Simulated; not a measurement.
# Simulated STM of V(100)-c(2x2)-Na, hollow site, part 2 of 3

Aim: Tersoff-Hamann images and vacuum spectra of V(100)-c(2x2)-Na, hollow site.

Plane-wave DFT, PBE, built-in PAW (the session's first sound run).

So far, work function, upper face (eV): step 2 (relaxing the slab) 2.29.

**3. Images and spectra**

This step: plane-wave DFT, PBE, built-in PAW; Tersoff-Hamann images.

In the Tersoff-Hamann model the current follows the density of the states between the Fermi level and the bias, at the tip's place. That density is a faint tail, so the mesh is dense, empty bands are added and converged tightly, and narrow windows give the spectrum.

Contents of input.yaml:

```yaml
crystal:
  lattice:
    - [4.2709249584, 0.0, 0.0]
    - [0.0, 4.2709249584, 0.0]
    - [0.0, 0.0, 25.4941686984]
  atoms:
    - { symbol: V, position: [0.0, 0.0, 0.3334095769] }
    - { symbol: V, position: [0.5, 0.5, 0.3334095769] }
    - { symbol: V, position: [0.0, 0.5, 0.3926388077] }
    - { symbol: V, position: [0.5, 0.0, 0.3926388077] }
    - { symbol: V, position: [0.0, 0.0, 0.4499213821] }
    - { symbol: V, position: [0.5, 0.5, 0.4499213821] }
    - { symbol: V, position: [0.0, 0.5, 0.5096596704] }
    - { symbol: V, position: [0.5, 0.0, 0.5100969323] }
    - { symbol: V, position: [0.0, 0.0, 0.5598712488] }
    - { symbol: V, position: [0.5, 0.5, 0.5598712488] }
    - { symbol: Na, position: [0.5, 0.0, 0.6591277303] }
kpoints:
  mp_grid: { grid: [14, 14, 1] }
hamiltonian:
  xc: pbe
scf:
  occupations: { method: fermi_dirac, width: 0.05 }
  convergence: { dr2_threshold: 1.0e-09 }
  n_extra_bands: 23
efield:
  axis: 3
  dipole_correction: true
  ramp_position: 0.97
  ramp_width: 0.06
output:
  band_densities:
    - { e_range: [-0.1, 0] }
    - { e_range: [-0.5, 0] }
    - { e_range: [-1.0, 0] }
    - { e_range: [0, 0.1] }
    - { e_range: [0, 0.5] }
    - { e_range: [0, 1.0] }
    - { e_range: [-2.0, -1.8] }
    - { e_range: [-1.8, -1.6] }
    - { e_range: [-1.6, -1.4] }
    - { e_range: [-1.4, -1.2] }
    - { e_range: [-1.2, -1.0] }
    - { e_range: [-1.0, -0.8] }
    - { e_range: [-0.8, -0.6] }
    - { e_range: [-0.6, -0.4] }
    - { e_range: [-0.4, -0.2] }
    - { e_range: [-0.2, 0.0] }
    - { e_range: [0.0, 0.2] }
    - { e_range: [0.2, 0.4] }
    - { e_range: [0.4, 0.6] }
    - { e_range: [0.6, 0.8] }
    - { e_range: [0.8, 1.0] }
    - { e_range: [1.0, 1.2] }
    - { e_range: [1.2, 1.4] }
    - { e_range: [1.4, 1.6] }
    - { e_range: [1.6, 1.8] }
    - { e_range: [1.8, 2.0] }
  band_residual_tolerance: 0.0001
  dos: { projected: true, e_range: [-5, 4] }
  write_potential: true
  write_density: true
  volumetric_format: npy
```

On the command line:

```sh
$ dft run input.yaml --threads 4 --pin off --max-ram 6144MiB --backend cpu --events-out ev --progress --plain --runs-dir out
```

Numbers of over 12 decimals in the logs are rounded to 6 here.

The program printed:

```text
[...]
Crystal: 11 atoms, lattice volume = 465.034 Å³
Basis set: ecut = 420 eV, 9029 PW (Γ)
Bands: 93, of which v1, the nominal top of the filled ones, is band 70 counted from 1 (69 counted from 0)
Symmetry: 8 space group operations
[...]
k-points: 36 of 196
[...]
SCF iter   1: F=—  HF=-30605.334949 eV  |F-HF|=—  |Δ(HF+E_count)|=         —  Δρ=1.44e-2  dr2=6.81e0  ethr=1.77e-3  p=0.210 e·Å  D=8.17e-2 V/Å  ΔV_dip=-2.08 eV  dr2_dipole=2.36e0  V_vac-E_F(+/−)=1.81/3.89 eV  ⟨swp⟩=8.5  Hψ=13795  notcnv=0  defer=44
[...]
SCF iter  12: F=-30605.225904 eV  HF=-30605.225904 eV  |F-HF|=6.40e-10  |Δ(HF+E_count)|=   6.89e-9  Δρ=1.96e-7  dr2=2.99e-10  ethr=1.00e-12  p=0.160 e·Å  D=6.23e-2 V/Å  ΔV_dip=-1.59 eV  dr2_dipole=3.98e-11  V_vac-E_F(+/−)=2.28/3.87 eV  ⟨swp⟩=17.1  Hψ=12164  notcnv=0
SCF 1 converged in 12 iterations: F = -30605.225904 eV  dr2 = 2.99e-10
[...]
NSCF: frozen V_eff on 36 k-points
efield: sawtooth ramp at fractional position 0.9700 (kept from the solve that this one continues, or follows in the run), width 0.0600; the density the first Hamiltonian is built on has a dipole p = 0.160 e·Å; the dipole correction subtracts the counter field D = 6.23e-2 V/Å, which shifts the + side's vacuum level by -1.59 eV against the − side's; the planar-averaged density in the ramp window peaks in size at 4.4e-6 e/Å³
[...]
SCF converged after 12 iterations
Free energy (F): -30605.225904 eV
[...]
Internal energy: -30605.112727 eV  (E = F + TS)
E sigma→0 (E₀):  -30605.169315 eV
Entropy (-TS):   -0.113177 eV (-10.289 meV/atom)
Fermi energy:    3.146640 eV
Dipole field:    D = 0.062253 V/Å  (p = 0.159987 e·Å, saw-weighted, corrected)
Work function:   Φ+ = 2.2800 eV   Φ− = 3.8671 eV
[...]
--- Band table (eV; the first three rows and the last of 36) ---
  k-point 0: bands = [... 66 lower, 3.1538, 3.3209, 3.3819, 3.3819, 3.5409, 3.5409, 3.7710, 3.7710, ... 19 higher]
  k-point 1: bands = [... 66 lower, 3.1319, 3.2144, 3.3577, 3.4317, 3.4805, 3.4987, 3.6836, 3.7184, ... 19 higher]
  k-point 2: bands = [... 66 lower, 3.0164, 3.0723, 3.2402, 3.3413, 3.4473, 3.5153, 3.6685, 3.6743, ... 19 higher]
  k-point 35: bands = [... 66 lower, 2.8125, 2.8125, 2.8550, 2.8550, 3.4995, 3.5673, 3.7587, 3.7587, ... 19 higher]
--- Band densities, each state counted as filled ---
  window                                       electrons  max residual (eV)  cut levels
  e_range: [-0.1, 0]                            1.510204             5.2e-6           0
  e_range: [-0.5, 0]                            7.765306             5.2e-6           0
  e_range: [-1, 0]                             17.826531             5.2e-6           0
  e_range: [0, 0.1]                             1.193878             1.8e-5           0
  e_range: [0, 0.5]                             8.367347             5.0e-5           0
  e_range: [0, 1]                              16.173469             5.0e-5           0
  e_range: [-2, -1.8]                           2.714286             2.7e-6           0
  e_range: [-1.8, -1.6]                         2.040816             3.0e-6           0
  e_range: [-1.6, -1.4]                         2.571429             3.1e-6           0
  e_range: [-1.4, -1.2]                         3.091837             3.0e-6           0
  e_range: [-1.2, -1]                           5.234694             3.0e-6           0
  e_range: [-1, -0.8]                           5.163265             1.0e-6           0
  e_range: [-0.8, -0.6]                         3.214286             2.5e-6           0
  e_range: [-0.6, -0.4]                         3.540816             3.0e-6           0
  e_range: [-0.4, -0.2]                         3.173469             3.0e-6           0
  e_range: [-0.2, 0]                            2.734694             5.2e-6           0
  e_range: [0, 0.2]                             2.428571             5.0e-5           0
  e_range: [0.2, 0.4]                           3.846939             4.4e-5           0
  e_range: [0.4, 0.6]                           4.663265             4.7e-5           0
  e_range: [0.6, 0.8]                           2.673469             3.4e-5           0
  e_range: [0.8, 1]                             2.561224             3.4e-5           0
  e_range: [1, 1.2]                             2.326531             3.2e-5           0
  e_range: [1.2, 1.4]                           4.020408             3.5e-5           0
  e_range: [1.4, 1.6]                           3.551020             3.1e-5           0
  e_range: [1.6, 1.8]                           2.989796             2.3e-5           0
  e_range: [1.8, 2]                             2.979592             1.1e-6           0
```

Wall time 66 s (4 threads of Intel Xeon Platinum 8559C (Emerald Rapids), shared host); peak memory 2.3 GiB.

This step gave:

- energy at zero smearing: -30605.1693 eV
- work function, upper face: 2.280 eV
- work function, lower face: 3.867 eV
- dipole along the normal: 0.1600 e·Å
- decay constant at -0.1 V: 0.8256 Å⁻¹
- decay constant at -0.5 V: 0.8096 Å⁻¹
- decay constant at -1 V: 0.8281 Å⁻¹
- decay constant at +0.1 V: 0.7555 Å⁻¹
- decay constant at +0.5 V: 0.7371 Å⁻¹
- decay constant at +1 V: 0.5524 Å⁻¹
- step between the vacuum levels: -1.587 eV

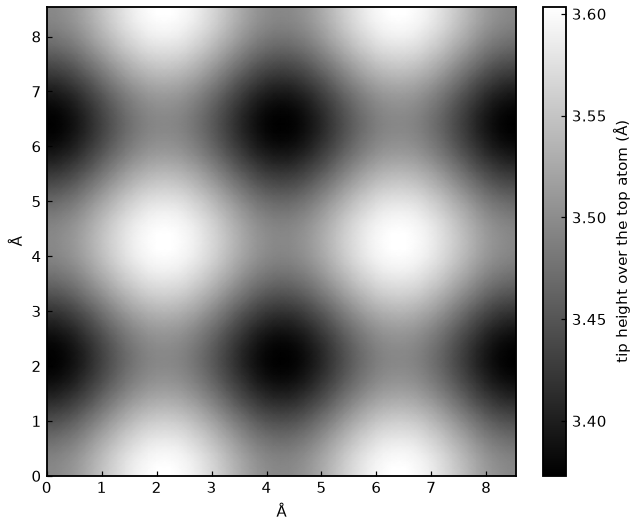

Tip height over the top atom over a1 and a2. Constant current at the density 2.799e-05 e/Å^3, sample bias +0.1 V. The cell is repeated, with its origin at the lower left corner.

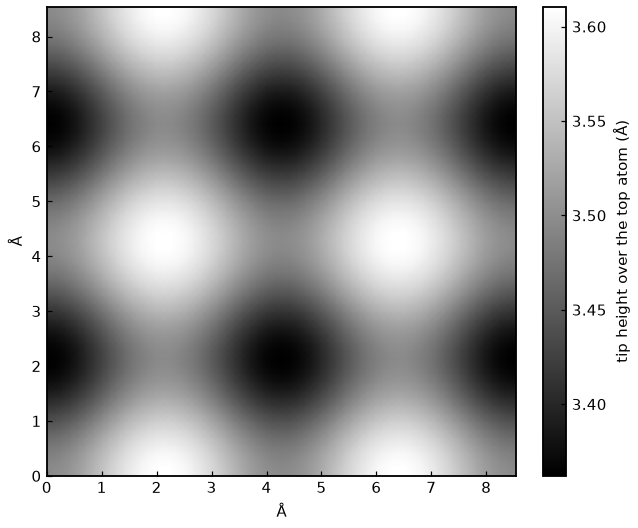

Tip height over the top atom over a1 and a2. Constant current at the density 1.782e-04 e/Å^3, sample bias +0.5 V. The cell is repeated, with its origin at the lower left corner.

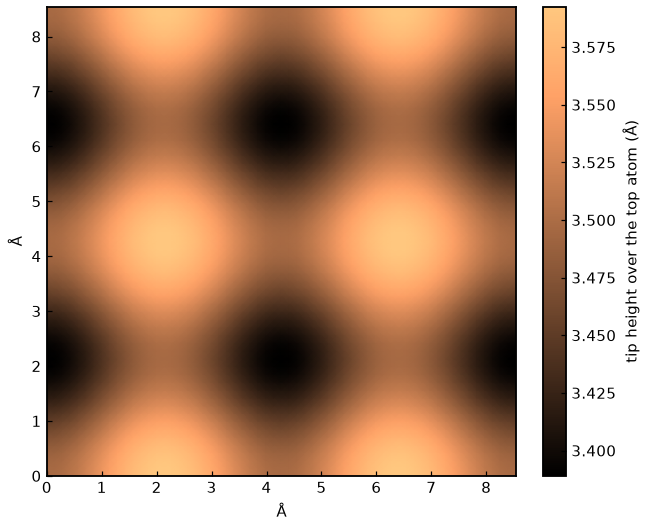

Tip height over the top atom over a1 and a2. Constant current at the density 1.297e-04 e/Å^3, sample bias -0.5 V. The cell is repeated, with its origin at the lower left corner.

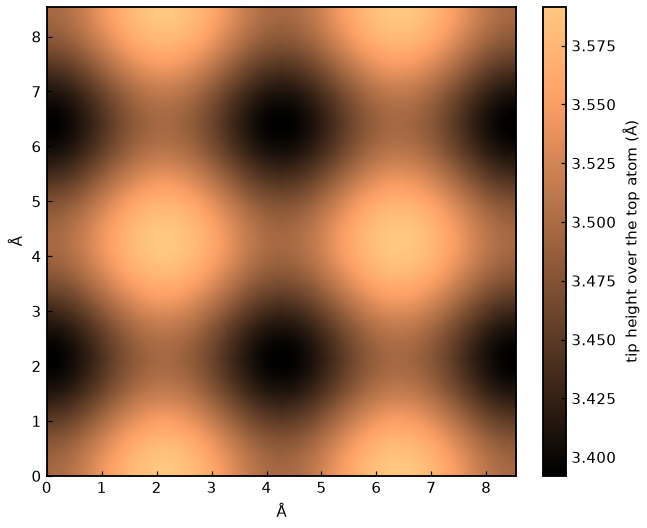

Tip height over the top atom over a1 and a2. Constant current at the density 1.619e-04 e/Å^3, sample bias -1 V. The cell is repeated, with its origin at the lower left corner.

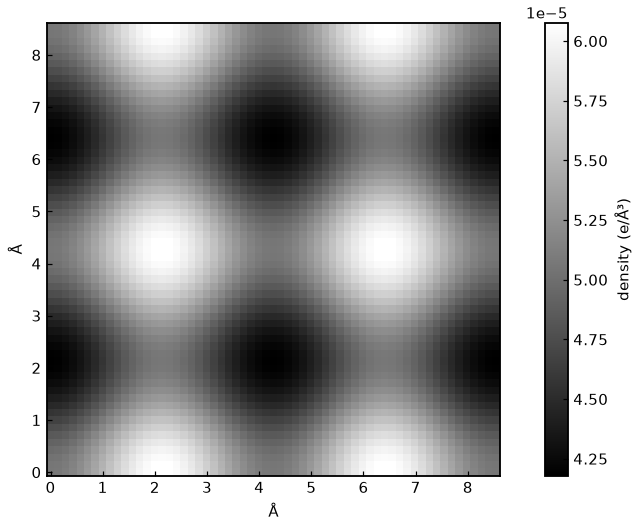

Density over a1 and a2. Constant height 3.5 Å over the top atom, sample bias -0.1 V. The cell is repeated, with its origin at the lower left corner.

The local density of states 4 A over the top atom by energy, zero at the Fermi level; values in e/(Å³ eV):

```
energy (eV)  mean over the cell  over Na (atom 11)  over V (atom 9)
      -1.90              1.9e-6             2.3e-6           1.9e-6
      -1.70              1.5e-6             1.9e-6           1.5e-6
      -1.50              2.7e-6             3.7e-6           2.6e-6
      -1.30              1.5e-4             1.6e-4           1.5e-4
      -1.10              1.7e-4             1.9e-4           1.7e-4
      -0.90              2.8e-5             3.2e-5           2.7e-5
      -0.70              2.3e-5             2.6e-5           2.3e-5
      -0.50              5.4e-5             6.1e-5           5.4e-5
      -0.30              6.5e-5             7.2e-5           6.5e-5
      -0.10              1.9e-4             2.1e-4           1.9e-4
      -0.05              2.3e-4             2.6e-4           2.2e-4
       0.05              1.3e-4             1.5e-4           1.3e-4
       0.10              1.6e-4             1.9e-4           1.6e-4
       0.30              1.0e-4             1.2e-4           1.0e-4
       0.50             0.00115            0.00126          0.00115
       0.70              9.0e-4             9.9e-4           9.0e-4
       0.90             0.00289            0.00316          0.00288
       1.10             0.00130            0.00140          0.00130
       1.30             0.00351            0.00384          0.00351
       1.50             0.00173            0.00195          0.00172
       1.70             0.00256            0.00304          0.00254
       1.90             0.00243            0.00296          0.00241
```

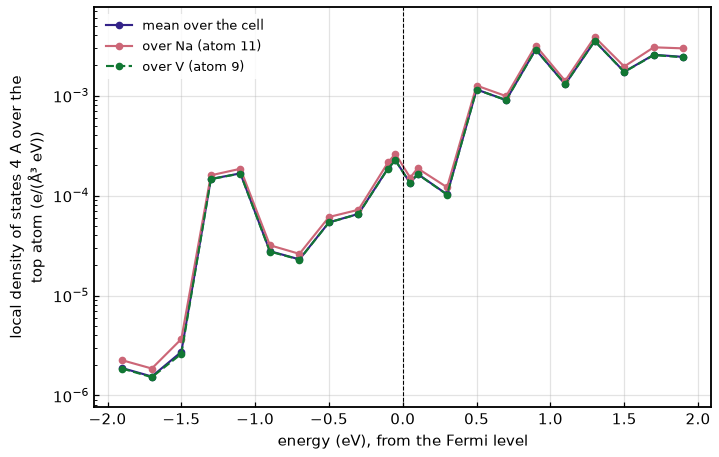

Local density of states 4 A over the top atom against energy.

States from 0 to 0.5 eV. Planar mean of the window's density against height over the top atom:

```
height over the top atom (Å)  planar mean of the window's density (e/Å³)
                        1.50                                     0.00222
                        1.75                                     0.00174
                        2.00                                     0.00132
                        2.25                                      9.8e-4
                        2.50                                      7.1e-4
                        2.75                                      5.1e-4
                        3.00                                      3.6e-4
                        3.25                                      2.5e-4
                        3.50                                      1.8e-4
                        3.75                                      1.2e-4
                        4.00                                      8.6e-5
                        4.25                                      5.9e-5
                        4.50                                      4.1e-5
                        4.75                                      2.8e-5
                        5.00                                      1.9e-5
                        5.25                                      1.3e-5
                        5.50                                      8.7e-6
                        5.75                                      5.9e-6
                        6.00                                      3.9e-6
                        6.25                                      2.7e-6
                        6.50                                      1.8e-6
                        6.75                                      1.2e-6
                        7.00                                      8.0e-7
```

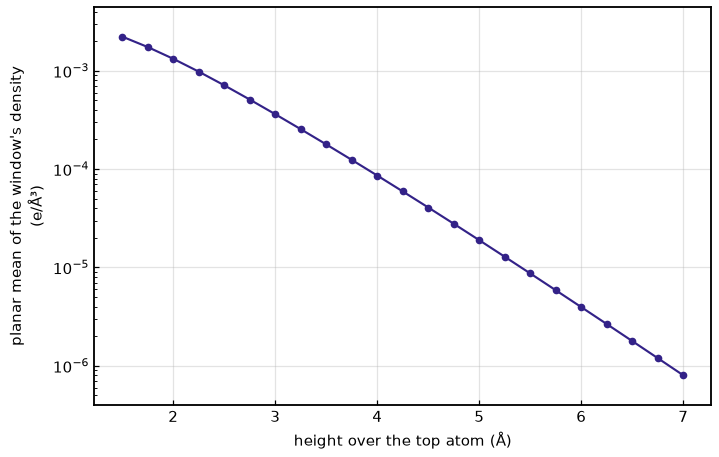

Planar mean of the window's density, plotted against height over the top atom.

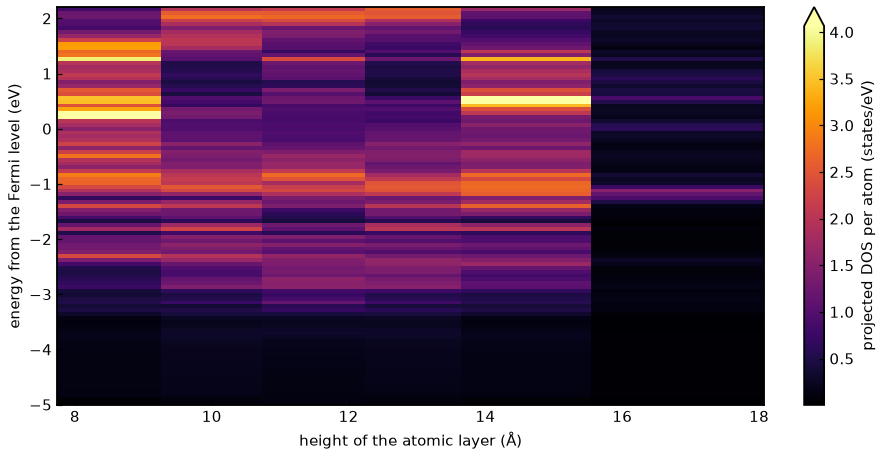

Projected DOS per atom over height of the atomic layer and energy from the Fermi level. Layers: V2 V2 V2 V2 V2 Na from below.

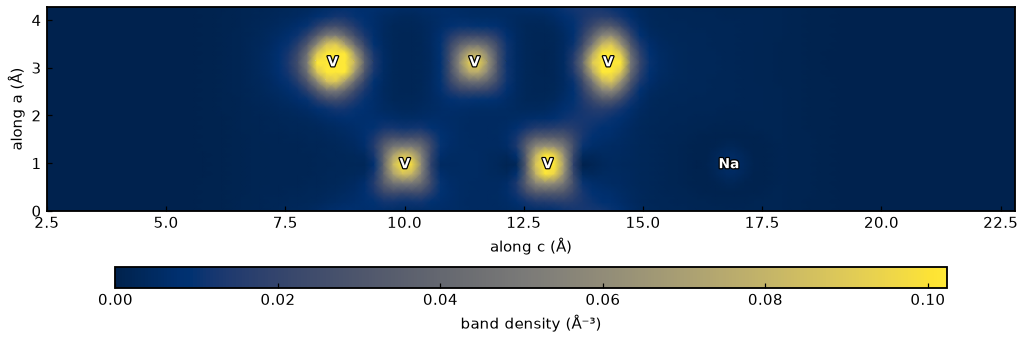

Band density in the ca plane at fractional y = 0.000, with atoms of V and Na within 0.2 Å of it. The map starts off the cell's origin, so that atoms lie inside it. The far vacuum is left out of the map.

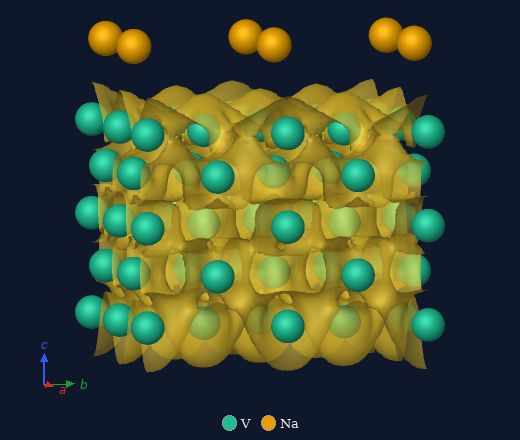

Surface of band density = 0.0056 Å⁻³, which holds about 70 % of the integral of its size. 2×2×1 cells are drawn.

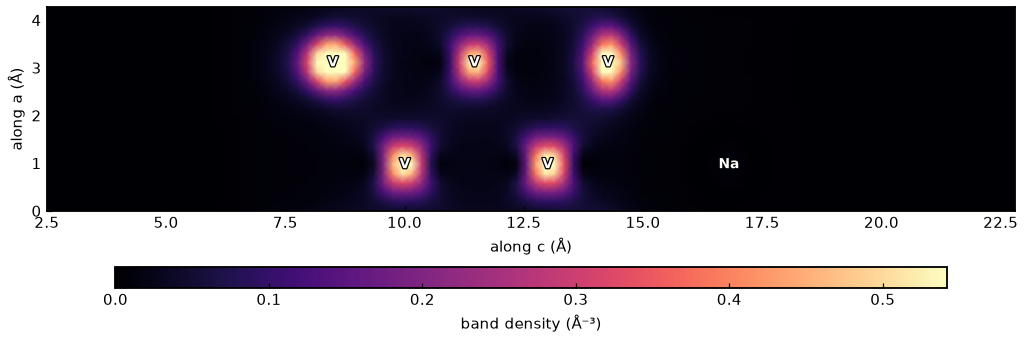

Band density in the ca plane at fractional y = 0.000, with atoms of V and Na within 0.2 Å of it. The map starts off the cell's origin, so that atoms lie inside it. The far vacuum is left out of the map.

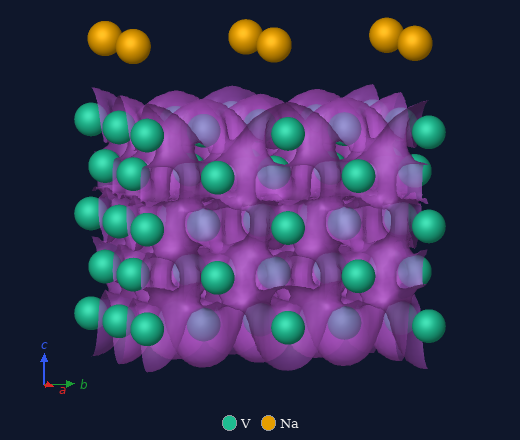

Surface of band density = 0.032 Å⁻³, which holds about 70 % of the integral of its size. 2×2×1 cells are drawn.

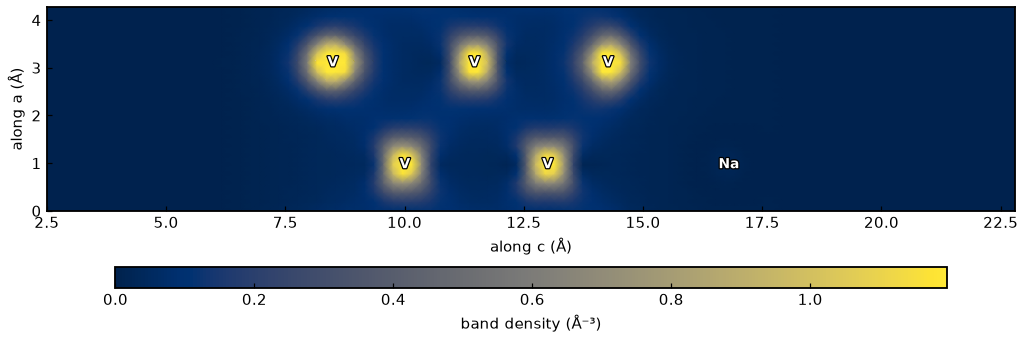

Band density in the ca plane at fractional y = 0.000, with atoms of V and Na within 0.2 Å of it. The map starts off the cell's origin, so that atoms lie inside it. The far vacuum is left out of the map.

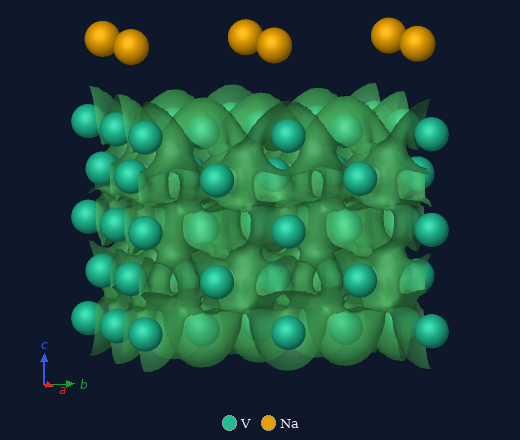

Surface of band density = 0.077 Å⁻³, which holds about 70 % of the integral of its size. 2×2×1 cells are drawn.

By hand: a state at energy E under a flat barrier decays with κ = 0.512 √(barrier in eV) Å⁻¹. For the window at +0.1 V the mean barrier is 2.28 − (+0.05) = 2.23 eV, so κ = 0.77 Å⁻¹ for states at the zone centre; the fit gives 0.76 Å⁻¹. The two agree.

Over the biases and setpoints the corrugation runs from 0.20 to 0.25 Å.

[end of part 2 of 3]

[Logs are printed without paths, hosts, clocks, repeated set-up lines and the standing remarks that a program may print on its own settings, such as how far it seeks lower states.]

[Hosts, paths, dates, database ids (printed as entryN), source tags and the programs' standing remarks are cut or masked in the printed files.]
